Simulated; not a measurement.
## Geometry relaxation, with input and output: SnH₆O (part 1 of 2)

The run: geometry relaxation of SnH₆O. Method and program: RKS LDA/def2-mTZVP.

The input holds or restrains some coordinates. It belongs to a series of runs on one base structure; here: pulled along the bonds that form and break, towards end B. Figures and captions count atoms from 1; the log counts them from 0 in places.

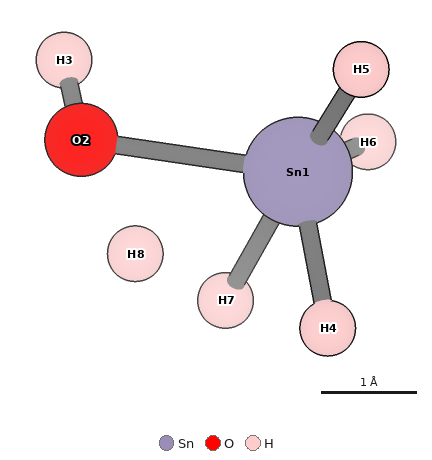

The starting structure (ball-and-stick view, seen at a tilt; atoms are numbered from 1 in the order of the input). Sticks mark near contacts. Bond lengths as drawn: H–O 1.01 Å, H–Sn 1.74 to 2.04 Å and O–Sn 2.31 Å.

**Key numbers**

- outcome: converged under the restraints of the input
- total energy: −7950.2745 eV
- mean-field energy: −7950.2745 eV
- largest force (length of the vector) at the end, held atoms and coordinates included: 0.567 eV/Å
- hardware: 1 thread of AMD EPYC (Zen 3), 192 GiB of memory available, shared host
- wall time: 25 s
- peak memory: 0.15 GiB

**Input**
```yaml
crystal:
  periodic: [false, false, false]
  atoms:
    - { symbol: Sn, position_ang: [0.0, 0.0, 0.0] }
    - { symbol: O, position_ang: [0.0, 0.0, 2.31] }
    - { symbol: H, position_ang: [-0.9095, -0.2814, 2.6471] }
    - { symbol: H, position_ang: [1.6408, 0.0, -0.5794] }
    - { symbol: H, position_ang: [-0.8195, 1.4198, -0.5794] }
    - { symbol: H, position_ang: [-0.8195, -1.4198, -0.5794] }
    - { symbol: H, position_ang: [1.0647, -1.6168, 0.6433] }
    - { symbol: H, position_ang: [0.8094, -1.2292, 1.6366] }
basis:
  gaussian: { orbitals: def2-mTZVP }
hamiltonian:
  xc: lda
relax:
  f_tol: 0.15
  max_steps: 25
  restrain:
    - { distance: [0, 6], at: 1.74, k: 30.0 }
    - { distance: [7, 1], at: 1.01, k: 30.0 }
    - { distance: [0, 1], at: 3.16, k: 30.0 }
    - { distance: [7, 6], at: 1.86, k: 30.0 }
```

Launch command:
```bash
dft run input.yaml --threads 1 --pin off --max-ram 2048MiB --backend cpu --events-out ev --progress --plain --runs-dir out
```

**Log**
```
The last accepted step is kept in [file] (removed where the run ends without a failure and the disk answers)
Engine: dft, x86_64-unknown-linux-gnu
Functional definition: SPW92
  exchange = slater_x
  correlation = pw_c
793 factors; their error is unknown
mean field evaluation 1: about -7940.7990 eV, gradient 6.5e1 eV
mean field evaluation 2: about -7831.1761 eV, gradient 1.9e2 eV
mean field evaluation 4: about -7947.2170 eV, gradient 1.8e1 eV
mean field evaluation 8: about -7948.2326 eV, gradient 1.9e-1 eV
mean field evaluation 16: about -7948.2206 eV, gradient 3.3e-4 eV
mean field -7948.22057906 eV, -292.0917187829 hartree, gradient 1.8e-5 eV, S^2 0.000000; 0 other end points of the search recorded, 0 dependent functions left out
the calculation of the forces begins
reference -7948.22062534 eV, -292.0917204839 hartree; 18, 18 occupied and 60, 60 virtual orbitals, 793 factors
relax step   1: F+E_penalty+E_count = -7948.22057906 eV  Δ(F+E_penalty+E_count) = +0.000e0 eV  max|allowed force component| = 3.050e0 eV/Å  E_restraint = 26.48785763 eV  max|allowed force component, restraints' pulls added| = 2.656e1 eV/Å  Δτ_max = 0.0000 Å  (28 SCF iters, accepted)
  distance Sn 0 - H 6 = 2.0400 Å
  distance H 7 - O 1 = 1.6185 Å
  distance Sn 0 - O 1 = 2.3100 Å
  distance H 7 - H 6 = 1.0964 Å
these checks for a lower state are left out or cut short: starts, cluster_reference, orbital_swaps, neighbouring_geometries, increment
793 factors; their error is unknown
mean field -7947.47099834 eV, -292.0641721995 hartree, gradient 2.2e-5 eV, S^2 0.000000; 0 other end points of the search recorded, 0 dependent functions left out
[... from here on the field's lines of each further geometry are left out, up to the last ...]
relax step   2: F+E_penalty+E_count = -7947.47099834 eV  Δ(F+E_penalty+E_count) = +7.496e-1 eV  max|allowed force component| = 2.475e0 eV/Å  E_restraint = 12.36026390 eV  max|allowed force component, restraints' pulls added| = 1.812e1 eV/Å  Δτ_max = 0.1950 Å  (33 SCF iters, accepted)
relax step   3: F+E_penalty+E_count = -7947.53937522 eV  Δ(F+E_penalty+E_count) = -6.838e-2 eV  max|allowed force component| = 2.067e0 eV/Å  E_restraint = 4.14472764 eV  max|allowed force component, restraints' pulls added| = 1.027e1 eV/Å  Δτ_max = 0.1919 Å  (35 SCF iters, accepted)
relax step   4: F+E_penalty+E_count = -7948.14598506 eV  Δ(F+E_penalty+E_count) = -6.066e-1 eV  max|allowed force component| = 1.627e0 eV/Å  E_restraint = 0.50538010 eV  max|allowed force component, restraints' pulls added| = 4.325e0 eV/Å  Δτ_max = 0.1946 Å  (33 SCF iters, accepted)
relax step   5: F+E_penalty+E_count = -7948.93040723 eV  Δ(F+E_penalty+E_count) = -7.844e-1 eV  max|allowed force component| = 1.187e0 eV/Å  E_restraint = 0.05120726 eV  max|allowed force component, restraints' pulls added| = 1.415e0 eV/Å  Δτ_max = 0.1948 Å  (27 SCF iters, accepted)
relax step   6: F+E_penalty+E_count = -7949.52762095 eV  Δ(F+E_penalty+E_count) = -5.972e-1 eV  max|allowed force component| = 7.874e-1 eV/Å  E_restraint = 0.01082575 eV  max|allowed force component, restraints' pulls added| = 6.903e-1 eV/Å  Δτ_max = 0.1989 Å  (27 SCF iters, accepted)
relax step   7: F+E_penalty+E_count = -7949.91208919 eV  Δ(F+E_penalty+E_count) = -3.845e-1 eV  max|allowed force component| = 9.438e-1 eV/Å  E_restraint = 0.00135037 eV  max|allowed force component, restraints' pulls added| = 8.045e-1 eV/Å  Δτ_max = 0.1950 Å  (27 SCF iters, accepted)
relax step   8: F+E_penalty+E_count = -7950.11296549 eV  Δ(F+E_penalty+E_count) = -2.009e-1 eV  max|allowed force component| = 1.004e0 eV/Å  E_restraint = 0.00256884 eV  max|allowed force component, restraints' pulls added| = 7.774e-1 eV/Å  Δτ_max = 0.1950 Å  (26 SCF iters, accepted)
relax step   9: F+E_penalty+E_count = -7950.16908502 eV  Δ(F+E_penalty+E_count) = -5.612e-2 eV  max|allowed force component| = 4.490e-1 eV/Å  E_restraint = 0.00648863 eV  max|allowed force component, restraints' pulls added| = 9.813e-2 eV/Å  Δτ_max = 0.1671 Å  (26 SCF iters, accepted)
relax step  10: F+E_penalty+E_count = -7950.17014986 eV  Δ(F+E_penalty+E_count) = -1.065e-3 eV  max|allowed force component| = 9.480e-1 eV/Å  E_restraint = 0.00905449 eV  max|allowed force component, restraints' pulls added| = 9.981e-1 eV/Å  Δτ_max = 0.1979 Å  (26 SCF iters, rejected (line search))
relax step  11: F+E_penalty+E_count = -7950.17605945 eV  Δ(F+E_penalty+E_count) = -6.974e-3 eV  max|allowed force component| = 5.163e-1 eV/Å  E_restraint = 0.00626804 eV  max|allowed force component, restraints' pulls added| = 2.155e-1 eV/Å  Δτ_max = 0.0973 Å  (26 SCF iters, accepted)
relax step  12: F+E_penalty+E_count = -7950.18111165 eV  Δ(F+E_penalty+E_count) = -5.052e-3 eV  max|allowed force component| = 5.830e-1 eV/Å  E_restraint = 0.00647625 eV  max|allowed force component, restraints' pulls added| = 4.305e-1 eV/Å  Δτ_max = 0.0983 Å  (26 SCF iters, accepted)
relax step  13: F+E_penalty+E_count = -7950.19667347 eV  Δ(F+E_penalty+E_count) = -1.556e-2 eV  max|allowed force component| = 6.083e-1 eV/Å  E_restraint = 0.00541732 eV  max|allowed force component, restraints' pulls added| = 2.242e-1 eV/Å  Δτ_max = 0.1499 Å  (27 SCF iters, accepted)
relax step  14: F+E_penalty+E_count = -7950.22724667 eV  Δ(F+E_penalty+E_count) = -3.057e-2 eV  max|allowed force component| = 4.849e-1 eV/Å  E_restraint = 0.00525772 eV  max|allowed force component, restraints' pulls added| = 1.210e-1 eV/Å  Δτ_max = 0.1999 Å  (25 SCF iters, accepted)
relax step  15: F+E_penalty+E_count = -7950.19136756 eV  Δ(F+E_penalty+E_count) = +3.588e-2 eV  max|allowed force component| = 1.390e0 eV/Å  E_restraint = 0.01004383 eV  max|allowed force component, restraints' pulls added| = 1.516e0 eV/Å  Δτ_max = 0.1919 Å  (26 SCF iters, rejected (line search))
relax step  16: F+E_penalty+E_count = -7950.23466350 eV  Δ(F+E_penalty+E_count) = -7.417e-3 eV  max|allowed force component| = 6.439e-1 eV/Å  E_restraint = 0.00410985 eV  max|allowed force component, restraints' pulls added| = 3.508e-1 eV/Å  Δτ_max = 0.0918 Å  (26 SCF iters, accepted)
relax step  17: F+E_penalty+E_count = -7950.24332994 eV  Δ(F+E_penalty+E_count) = -8.666e-3 eV  max|allowed force component| = 5.435e-1 eV/Å  E_restraint = 0.00386011 eV  max|allowed force component, restraints' pulls added| = 2.720e-1 eV/Å  Δτ_max = 0.0972 Å  (27 SCF iters, accepted)
relax step  18: F+E_penalty+E_count = -7950.24749640 eV  Δ(F+E_penalty+E_count) = -4.166e-3 eV  max|allowed force component| = 7.818e-1 eV/Å  E_restraint = 0.00240015 eV  max|allowed force component, restraints' pulls added| = 5.571e-1 eV/Å  Δτ_max = 0.1448 Å  (25 SCF iters, accepted)
relax step  19: F+E_penalty+E_count = -7950.26443402 eV  Δ(F+E_penalty+E_count) = -1.694e-2 eV  max|allowed force component| = 4.574e-1 eV/Å  E_restraint = 0.00516917 eV  max|allowed force component, restraints' pulls added| = 2.269e-2 eV/Å  Δτ_max = 0.1423 Å  (26 SCF iters, accepted)
relax step  20: F+E_penalty+E_count = -7950.24217218 eV  Δ(F+E_penalty+E_count) = +2.226e-2 eV  max|allowed force component| = 1.211e0 eV/Å  E_restraint = 0.00503138 eV  max|allowed force component, restraints' pulls added| = 9.777e-1 eV/Å  Δτ_max = 0.1951 Å  (26 SCF iters, rejected (line search))
relax step  21: F+E_penalty+E_count = -7950.26695659 eV  Δ(F+E_penalty+E_count) = -2.523e-3 eV  max|allowed force component| = 5.114e-1 eV/Å  E_restraint = 0.00438298 eV  max|allowed force component, restraints' pulls added| = 1.998e-1 eV/Å  Δτ_max = 0.0941 Å  (26 SCF iters, accepted)
relax step  22: F+E_penalty+E_count = -7950.26818748 eV  Δ(F+E_penalty+E_count) = -1.231e-3 eV  max|allowed force component| = 5.477e-1 eV/Å  E_restraint = 0.00458910 eV  max|allowed force component, restraints' pulls added| = 3.039e-1 eV/Å  Δτ_max = 0.0984 Å  (27 SCF iters, accepted)
the calculation of the forces begins
reference -7950.27453917 eV, -292.1672004250 hartree; 18, 18 occupied and 60, 60 virtual orbitals, 793 factors
relax step  23: F+E_penalty+E_count = -7950.27449147 eV  Δ(F+E_penalty+E_count) = -6.304e-3 eV  max|allowed force component| = 4.811e-1 eV/Å  E_restraint = 0.00492942 eV  max|allowed force component, restraints' pulls added| = 1.490e-2 eV/Å  Δτ_max = 0.1096 Å  (26 SCF iters, accepted)
  distance Sn 0 - H 6 = 1.7354 Å
  distance H 7 - O 1 = 0.9926 Å
  distance Sn 0 - O 1 = 3.1588 Å
  distance H 7 - H 6 = 1.8622 Å
793 factors; their error is unknown
mean field evaluation 192: about -7950.2745 eV, gradient 2.2e-4 eV
```

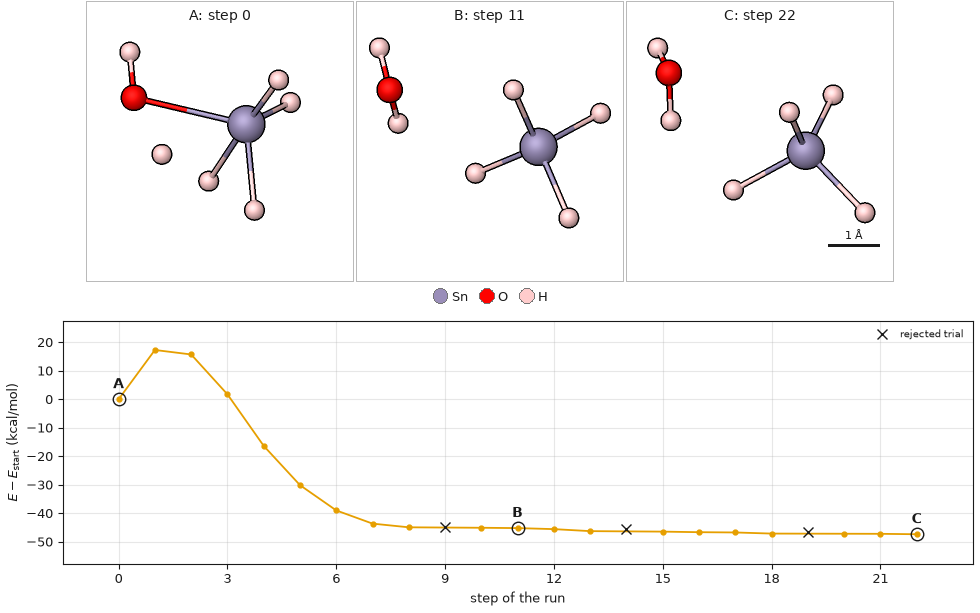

Frames of the restrained relaxation (ball-and-stick view, seen at a tilt) above the curves, on which the letters mark them (the first geometry is step 0 here and step 1 in the log).

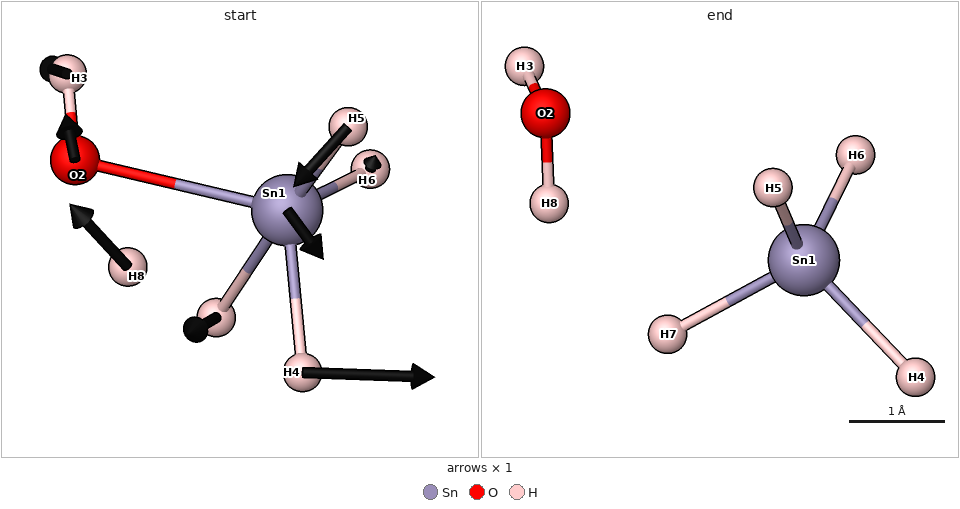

Before (left) and after (right) the restrained relaxation, at one scale (ball-and-stick view, seen at a tilt). The black arrows give the displacements, at true length. After 22 geometry steps the energy has fallen by 47.4 kcal/mol. The largest force component goes from 3 to 0.48 eV/Å. The line search rejected the trial steps at points 9, 14, 19 (counted from 0) and went back. The atom that moves furthest after the best rigid fit is H4 (1.42 Å). By element the largest moves are H 1.42 Å, Sn 0.67 Å, O 0.59 Å. Distances before and after: Sn1–O2 2.310 → 3.159 Å, O2–H8 1.618 → 0.993 Å, Sn1–H7 2.040 → 1.735 Å, Sn1–H5 1.739 → 1.703 Å. New bonds form: O2–H8 (1.62 → 0.99 Å). Bonds break: Sn1–O2 (2.31 → 3.16 Å). Among the angles that change: H5–Sn1–H7 176.6° → 109.7°, H4–Sn1–H7 67.2° → 106.6°, H6–Sn1–H7 72.8° → 108.8°. (Atoms are counted from 1 in the order of the input.)

```
mean field -7950.27449147 eV, -292.1671986719 hartree, gradient 1.4e-5 eV, S^2 0.000000; 1 other end points of the search recorded, 0 dependent functions left out
the calculation of the forces begins
reference -7950.27453917 eV, -292.1672004250 hartree; 18, 18 occupied and 60, 60 virtual orbitals, 793 factors
Total energy: -7950.27453917 eV, -292.1672004250 hartree
Atom 0 at     0.414593    -0.246748    -0.471184 Å, force     0.073857    -0.047382     0.138624 eV/Å
Atom 1 at    -0.511188    -0.217956     2.548723 Å, force     0.446554    -0.244917    -0.133045 eV/Å
Atom 2 at    -1.071055    -0.908824     2.952854 Å, force     0.002166    -0.002548    -0.010426 eV/Å
Atom 3 at     1.360022    -0.340022    -1.900185 Å, force    -0.007513    -0.001294     0.000664 eV/Å
Atom 4 at     0.010069     1.373865    -0.139027 Å, force     0.004706     0.000901    -0.006327 eV/Å
Atom 5 at    -0.972062    -1.227308    -0.640027 Å, force    -0.003410    -0.000614     0.002739 eV/Å
Atom 6 at     1.395062    -0.880492     0.812855 Å, force    -0.035239     0.043478    -0.155483 eV/Å
Atom 7 at     0.340960    -0.679915     2.334791 Å, force    -0.481120     0.252376     0.163255 eV/Å
Dipole moment:    -0.009731    -0.299676     0.056722 e Å
```

**Trajectory as extended XYZ (Å, eV, eV/Å), 23 frames, from step=1 to step=23**
```
8
Properties=species:S:1:pos:R:3:forces:R:3 step=1 energy=-7948.22058
Sn    0.0000    0.0000    0.0000   -0.0624   0.0128   0.5825
O     0.0000    0.0000    2.3100   -0.7798  -0.3387  -1.7334
H    -0.9095   -0.2814    2.6471    1.0651   0.2782  -0.5605
H     1.6408    0.0000   -0.5794   -0.3401   0.4176  -0.0590
H    -0.8195    1.4198   -0.5794   -0.0447   0.0501   0.4873
H    -0.8195   -1.4198   -0.5794   -0.0827   0.3598   0.0229
H     1.0647   -1.6168    0.6433   -0.1046   0.1131   3.0500
H     0.8094   -1.2292    1.6366    0.3493  -0.8929  -1.7898
8
Properties=species:S:1:pos:R:3:forces:R:3 step=2 energy=-7947.47100
Sn    0.0320   -0.0488   -0.1313    0.1322   0.0051   0.8652
O     0.0487   -0.0750    2.4132    0.1419  -0.8541  -2.1691
H    -0.9065   -0.2814    2.6451    0.9984  -0.2332  -0.2339
H     1.6422    0.0036   -0.5824    0.4342   0.5885  -0.7488
H    -0.8194    1.4195   -0.5754    0.0414  -0.1101   0.6815
H    -0.8221   -1.4203   -0.5815   -0.5617  -0.1664  -0.5282
H     1.0582   -1.6074    0.5340   -0.1940   0.1629   2.4746
H     0.7334   -1.1176    1.7772   -0.9924   0.6073  -0.3413
```
